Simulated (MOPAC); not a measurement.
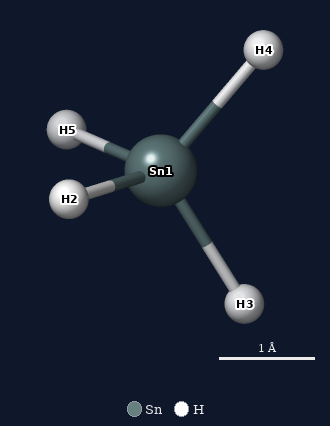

Figure 1. The structure as given in the input (ball-and-stick view, seen at a tilt; atoms are numbered from 1 in the order of the input). Sticks mark near contacts. Bond lengths as drawn: H–Sn 1.70 Å.

# Frequency calculation of SnH4

SnH4, SMILES [SnH4], computed with PM3, closed shell (MOPAC 23.2.5).

The geometry was optimised with PM3.

Input file (h4sn.mop)
```
SINGLET FORCE CHARGE=0 THERMO(298,398,100) PM3 AUX(PRECISION=6) THREADS=1
frequencies of H4Sn
[SnH4]
Sn     0.002821 1    -0.006926 1     0.001061 1
H      0.822650 1    -0.853314 1     1.228295 1
H     -1.563545 1     0.388605 1     0.534560 1
H     -0.101171 1    -0.982435 1    -1.388943 1
H      0.852914 1     1.419666 1    -0.368925 1
```

Run as:
```bash
mopac h4sn.mop
```

Log
```
MOPAC v23.2.5
PM3 CALCULATION RESULTS

 *  PM3        - The PM3 Hamiltonian to be used
 *  SINGLET    - SPIN STATE DEFINED AS A SINGLET
 *
 *
 *
 *                 CHARGE ON SYSTEM = 0
 *
 *
 *
 *  FORCE      - FORCE CALCULATION SPECIFIED
 *  THREADS=1  - MULTI-THREADING NOT USED
 *  AUX        - OUTPUT AUXILIARY INFORMATION
 *  THERMO     - THERMODYNAMIC QUANTITIES TO BE CALCULATED
SINGLET FORCE CHARGE=0 THERMO(298,398,100) PM3 AUX(PRECISION=6) THREADS=1
 frequencies of H4Sn
 [SnH4]
   ATOM   CHEMICAL          X               Y               Z
  NUMBER   SYMBOL      (ANGSTROMS)     (ANGSTROMS)     (ANGSTROMS)

     1      Sn          0.00282100  *  -0.00692600  *   0.00106100  *
     2       H          0.82265000  *  -0.85331400  *   1.22829500  *
     3       H         -1.56354500  *   0.38860500  *   0.53456000  *
     4       H         -0.10117100  *  -0.98243500  *  -1.38894300  *
     5       H          0.85291400  *   1.41966600  *  -0.36892500  *

          CARTESIAN COORDINATES

    NO.       ATOM           X           Y           Z

     1        Sn          0.0028     -0.0069      0.0011
     2         H          0.8227     -0.8533      1.2283
     3         H         -1.5635      0.3886      0.5346
     4         H         -0.1012     -0.9824     -1.3889
     5         H          0.8529      1.4197     -0.3689

           Empirical Formula: H4 Sn  =     5 atoms

      MOLECULAR POINT GROUP   :   Td

 SINGLET STATE CALCULATION

      RHF CALCULATION, NO. OF DOUBLY OCCUPIED LEVELS = 4

          HEAT OF FORMATION =      35.476626 KCALS/MOLE

          CARTESIAN COORDINATE DERIVATIVES

   NUMBER  ATOM         X            Y            Z

     1      Sn     -0.003197    -0.011018     0.022730
     2       H     -0.002648     0.007407    -0.006620
     3       H      0.006332    -0.006858     0.001070
     4       H     -0.001009     0.010809     0.000375
     5       H      0.000523    -0.000340    -0.017555

 DIPOLE           X         Y         Z       TOTAL
 POINT-CHG.    -0.000    -0.000    -0.000     0.000
 HYBRID         0.000     0.000    -0.000     0.000
 SUM            0.000     0.000    -0.000     0.000

          GRADIENT NORM =   0.03562

          MOLECULAR WEIGHT =  122.72

          ROTATIONAL CONSTANTS IN CM(-1)

          A =    2.16712986   B =    2.16675372   C =    2.16654938

           PRINCIPAL MOMENTS OF INERTIA IN UNITS OF 10**(-40)*GRAM-CM**2

          A =       12.9170   B =       12.9192   C =       12.9204

          ORIENTATION OF MOLECULE IN FORCE CALCULATION

    NO.       ATOM         X         Y         Z

     1         Sn      -0.0000   -0.0000    0.0000
     2          H       1.7013   -0.0000    0.0000
     3          H      -0.5667    1.6042    0.0000
     4          H      -0.5675   -0.8017    1.3892
     5          H      -0.5670   -0.8017   -1.3895

    FIRST DERIVATIVES WILL BE USED IN THE CALCULATION OF SECOND DERIVATIVES

          ESTIMATED TIME TO COMPLETE CALCULATION =        0.23 SECONDS

    FOR POINT-GROUP Td   THERE ARE  24 UNIQUE SYMMETRY FUNCTIONS.

 STEP:   1 TIME =     0.00 SECS, INTEGRAL =      0.00 TIME LEFT: 172799.99
 STEP:   2 TIME =     0.00 SECS, INTEGRAL =      0.00 TIME LEFT: 172799.99
 STEP:   3 TIME =     0.00 SECS, INTEGRAL =      0.00 TIME LEFT: 172799.99
 STEP:   4 TIME =     0.01 SECS, INTEGRAL =      0.01 TIME LEFT: 172799.98
 STEP:   5 TIME =     0.00 SECS, INTEGRAL =      0.01 TIME LEFT: 172799.98
 STEP:   6 TIME =     0.00 SECS, INTEGRAL =      0.01 TIME LEFT: 172799.98
 STEP:   7                       INTEGRAL =      0.01 TIME LEFT: 172799.98
 STEP:   8                       INTEGRAL =      0.01 TIME LEFT: 172799.98
 STEP:   9                       INTEGRAL =      0.01 TIME LEFT: 172799.98
 STEP:  10                       INTEGRAL =      0.01 TIME LEFT: 172799.98
 STEP:  11                       INTEGRAL =      0.01 TIME LEFT: 172799.98
 STEP:  12                       INTEGRAL =      0.01 TIME LEFT: 172799.98
 STEP:  13                       INTEGRAL =      0.01 TIME LEFT: 172799.98
 STEP:  14                       INTEGRAL =      0.01 TIME LEFT: 172799.98
 STEP:  15                       INTEGRAL =      0.01 TIME LEFT: 172799.98

(To convert to Hartree/Bohr^2, multiply by (10^(-21) x N x a0^2)/(4.184 x 627.51) =  0.0642)

           FORCE MATRIX IN MILLIDYNES/ANGSTROM

                 Sn  1       H  2       H  3       H  4       H  5
 ------------------------------------------------------------------
    Sn    1   7.297204
     H    2   2.865747   2.974680
     H    3   2.865761   0.108907   2.974680
     H    4   2.865850   0.109020   0.109020   2.974680
     H    5   2.865494   0.109337   0.109337   0.109337   2.974680

          HEAT OF FORMATION =      35.476626 KCALS/MOLE

          ZERO POINT ENERGY      17.324 KCAL/MOL

           NORMAL COORDINATE ANALYSIS (Total motion = 1 Angstrom)

   Root No.       1         2         3         4         5         6         7         8

                 1 T2      1 T2      1 T2      1 E       1 E       2 T2      2 T2      2 T2

                 583.8     583.8     583.8     694.0     694.0    2243.1    2243.1    2243.1

           1   -0.0052    0.0044    0.0026    0.0000    0.0000   -0.0039    0.0026   -0.0017
           2   -0.0029   -0.0055    0.0040   -0.0000    0.0000    0.0004   -0.0020   -0.0046
           3   -0.0040   -0.0017   -0.0063    0.0000    0.0000    0.0033    0.0034   -0.0014
           4    0.0026   -0.0022   -0.0014   -0.0001    0.0000    0.3539   -0.2383    0.1561
           5    0.1286    0.2417   -0.1748   -0.0992    0.2295    0.0006   -0.0031   -0.0070
           6    0.1761    0.0736    0.2759    0.2295    0.0992    0.0051    0.0052   -0.0022
           7    0.2438   -0.0961   -0.1559   -0.0935    0.2164    0.0463   -0.0824   -0.1182
           8    0.0867   -0.0304   -0.0567   -0.0330    0.0765   -0.1473    0.2413    0.3200
           9    0.1761    0.0735    0.2759   -0.2295   -0.0992    0.0050    0.0052   -0.0022
          10    0.2313   -0.1889   -0.0002    0.2341   -0.0272    0.1104    0.0919    0.0452
          11    0.1317    0.2465   -0.0137   -0.0664   -0.2102    0.1650    0.1212    0.0607
          12    0.1707    0.0654   -0.0030    0.0573   -0.1325   -0.2797   -0.2100   -0.1194
          13    0.1366   -0.2285   -0.1487   -0.1405   -0.1892   -0.0545   -0.0782    0.1180
          14   -0.0023    0.1906   -0.2236    0.1986   -0.0957   -0.0680   -0.1193    0.1636
          15   -0.0504   -0.0151    0.1912   -0.0573    0.1324   -0.1140   -0.1963    0.2935

   Root No.       9

                 1 A1

                2249.8

           1   -0.0000
           2   -0.0000
           3    0.0000
           4    0.2500
           5   -0.0000
           6    0.0000
           7   -0.0833
           8    0.2357
           9    0.0000
          10   -0.0834
          11   -0.1178
          12    0.2041
          13   -0.0833
          14   -0.1178
          15   -0.2041

           MASS-WEIGHTED COORDINATE ANALYSIS (NORMAL COORDINATES)

   Root No.       1         2         3         4         5         6         7         8

                 1 T2      1 T2      1 T2      1 E       1 E       2 T2      2 T2      2 T2

                 583.8     583.8     583.8     694.0     694.0    2243.1    2243.1    2243.1

           1   -0.1083    0.0907    0.0494    0.0000    0.0000   -0.0780    0.0565   -0.0344
           2   -0.0608   -0.1138    0.0757   -0.0000    0.0000    0.0085   -0.0442   -0.0918
           3   -0.0834   -0.0347   -0.1193    0.0000    0.0000    0.0656    0.0729   -0.0290
           4    0.0051   -0.0042   -0.0025   -0.0001    0.0000    0.6567   -0.4760    0.2896
           5    0.2462    0.4605   -0.3064   -0.1988    0.4588    0.0012   -0.0062   -0.0131
           6    0.3375    0.1406    0.4826    0.4588    0.1988    0.0094    0.0103   -0.0041
           7    0.4665   -0.1836   -0.2729   -0.1874    0.4326    0.0859   -0.1645   -0.2193
           8    0.1659   -0.0580   -0.0993   -0.0661    0.1529   -0.2733    0.4820    0.5936
           9    0.3375    0.1404    0.4826   -0.4589   -0.1987    0.0094    0.0104   -0.0040
          10    0.4426   -0.3604   -0.0003    0.4682   -0.0540    0.2049    0.1836    0.0839
          11    0.2524    0.4699   -0.0244   -0.1325   -0.4205    0.3062    0.2420    0.1125
          12    0.3269    0.1245   -0.0056    0.1148   -0.2650   -0.5190   -0.4196   -0.2215
          13    0.2611   -0.4360   -0.2601   -0.2808   -0.3787   -0.1012   -0.1561    0.2189
          14   -0.0044    0.3630   -0.3916    0.3974   -0.1912   -0.1262   -0.2384    0.3034
          15   -0.0964   -0.0286    0.3347   -0.1147    0.2648   -0.2116   -0.3921    0.5443

   Root No.       9

                 1 A1

                2249.8

           1   -0.0000
           2   -0.0000
           3    0.0000
           4    0.5000
           5   -0.0001
           6    0.0001
           7   -0.1666
           8    0.4714
           9    0.0000
          10   -0.1668
          11   -0.2357
          12    0.4082
          13   -0.1667
          14   -0.2357
          15   -0.4083

          DESCRIPTION OF VIBRATIONS

 VIBRATION          3    1T2         ATOM PAIR     ENERGY CONTRIBUTION    RADIAL
 FREQUENCY           583.75         Sn1 -- H 5         +33.7% ( 50.6%)      0.4%
 TRANSITION DIPOLE   0.2126         Sn1 -- H 2         +33.1% ( 50.1%)      0.5%
 TRAVEL (Ang.)       0.5511         Sn1 -- H 3         +32.2% ( 49.4%)      0.7%
 REDUCED MASS        0.3803         Sn1 -- H 4          +1.0% (  8.9%)     96.5%
 EFFECTIVE MASS      1.8399
 FORCE CONSTANT      0.0764

 VIBRATION          5    1E          ATOM PAIR     ENERGY CONTRIBUTION    RADIAL
 FREQUENCY           694.05         Sn1 -- H 5         +25.0% ( 35.7%)      0.0%
 TRANSITION DIPOLE   0.0000         Sn1 -- H 3         +25.0% ( 35.7%)      0.0%
 TRAVEL (Ang.)       0.6209         Sn1 -- H 2         +25.0% ( 35.7%)      0.0%
 REDUCED MASS        0.2520         Sn1 -- H 4         +25.0% ( 35.7%)      0.0%
 EFFECTIVE MASS      1.0079
 FORCE CONSTANT      0.0715

 VIBRATION          8    2T2         ATOM PAIR     ENERGY CONTRIBUTION    RADIAL
 FREQUENCY          2243.06         Sn1 -- H 5         +44.1% ( 66.5%)     99.4%
 TRANSITION DIPOLE   0.4527         Sn1 -- H 3         +40.5% ( 63.7%)     99.3%
 TRAVEL (Ang.)       0.2819         Sn1 -- H 2          +8.5% ( 29.2%)     93.9%
 REDUCED MASS        0.3783         Sn1 -- H 4          +6.9% ( 26.4%)     92.4%
 EFFECTIVE MASS      1.2278
 FORCE CONSTANT      1.1216

 VIBRATION          9    1A1         ATOM PAIR     ENERGY CONTRIBUTION    RADIAL
 FREQUENCY          2249.80         Sn1 -- H 5         +25.0% ( 49.7%)    100.0%
 TRANSITION DIPOLE   0.0000         Sn1 -- H 2         +25.0% ( 49.7%)    100.0%
 TRAVEL (Ang.)       0.3449         Sn1 -- H 3         +25.0% ( 49.7%)    100.0%
 REDUCED MASS        0.2520         Sn1 -- H 4         +25.0% ( 49.7%)    100.0%
 EFFECTIVE MASS      1.0079
 FORCE CONSTANT      0.7514

      SYMMETRY NUMBER FOR POINT-GROUP Td  = 12

          SYSTEM IS A GROUND STATE

 [SnH4]
 frequencies of H4Sn

          MOLECULE IS NOT LINEAR

          THERE ARE  9 GENUINE VIBRATIONS IN THIS SYSTEM
          THIS THERMODYNAMICS CALCULATION IS LIMITED TO
          MOLECULES WHICH HAVE NO INTERNAL ROTATIONS

                    CALCULATED THERMODYNAMIC PROPERTIES
                                          *
   TEMP. (K)   PARTITION FUNCTION   H.O.F.    ENTHALPY  HEAT CAPACITY ENTROPY
                                   KCAL/MOL   CAL/MOLE    CAL/K/MOL  CAL/K/MOL

 298.00  VIB.     0.1292D+01                   462.5679     4.8958     2.0612
         ROT.     0.1380D+03                   888.2803     2.9808    12.7728
         INT.     0.1783D+03                  1350.8482     7.8767    14.8340
         TRA.     0.1314D+28                  1480.4672     4.9680    40.3261
         TOT.                       35.477    2831.3153    12.8447    55.1601

 298.00  VIB.     0.1292D+01                   462.5679     4.8958     2.0612
         ROT.     0.1380D+03                   888.2803     2.9808    12.7728
         INT.     0.1783D+03                  1350.8482     7.8767    14.8340
         TRA.     0.1314D+28                  1480.4672     4.9680    40.3261
         TOT.                       35.477    2831.3153    12.8447    55.1601

 398.00  VIB.     0.1748D+01                  1049.7097     6.7350     3.7473
         ROT.     0.2131D+03                  1186.3609     2.9808    13.6353
         INT.     0.3724D+03                  2236.0707     9.7158    17.3826
         TRA.     0.2029D+28                  1977.2682     4.9680    41.7636
         TOT.                       36.859    4213.3389    14.6838    59.1463

   *: NOTE: HEATS OF FORMATION ARE RELATIVE TO THE
            ELEMENTS IN THEIR STANDARD STATE AT 298K
              (=  Standard Enthalpy of Formation).

            Hvib:  Zero-point energy is not included.
                   frequencies of less than zero cm-1 are not included.
            Hrot = (3/2)RT
            Htra = (3/2)RT + pV = (5/2)RT

            Heat capacity is Cp, not Cv

           FORCE CONSTANT IN CARTESIAN COORDINATES (Millidynes/A)

    ATOM   CHEMICAL       X               Y               Z
   NUMBER   SYMBOL  FORCE CONSTANT  FORCE CONSTANT  FORCE CONSTANT

      1      Sn        4.212799        4.212799        4.212799
      2       H        2.967607        0.145904        0.145904
      3       H        0.459199        2.654312        0.145904
      4       H        0.459851        0.773324        2.026240
      5       H        0.459229        0.772346        2.027839

 *                    *
 * JOB ENDED NORMALLY *
 *                    *

 TOTAL JOB TIME:             0.02 SECONDS

 == MOPAC DONE ==
```

Results in brief

| quantity | value |
| --- | --- |
| outcome | converged |
| heat of formation | 35.48 kcal/mol |
| basis functions | 8 |
| zero-point energy | 0.027608 hartree |
| wavenumbers, lowest and highest | 584 and 2250 cm⁻¹ |
| hardware | 1 thread of Arm Neoverse V1, 24 GiB of memory available, shared host |
| peak memory | 0.072 GiB |

Remarks

MOPAC's energies along a path are heats of formation.
